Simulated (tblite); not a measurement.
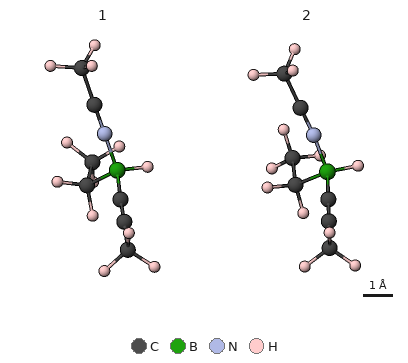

Two geometries of C7H12BN, drawn at one scale. One is the start of a relaxation, the other its converged end. The picture is a ball-and-stick view, seen from a free direction.

Theory: GFN2-xTB geometry optimisation, gas phase (tblite 0.8.0). 

Which geometry has the lower energy?

Answer. Structure 2 is the relaxed one. The largest move after the best rigid fit is that of an H atom, 1.02 Å. By element the largest moves are H 1.02 Å, B 0.23 Å, C 0.22 Å, N 0.19 Å. Among the contacts that change: C–H 1.129 → 1.090 Å, C–C 1.469 → 1.431 Å, C–N 1.173 → 1.149 Å, B–C 1.626 → 1.648 Å. Among the angles between lasting bonds that change: C–C–H 105.5° → 111.0°, B–C–C 108.6° → 114.0°, C–B–N 111.2° → 105.8°. Groups turn about C–C by about 45°. The energy falls by 0.546 eV in 96 geometry steps. Cost: 0.63 s on 1 thread of INTEL(R) XEON(R) PLATINUM 8581C CPU @ 2.30GHz (shared host).

Hardware: one thread of Intel Xeon Platinum 8581C. The machine was shared with other jobs.
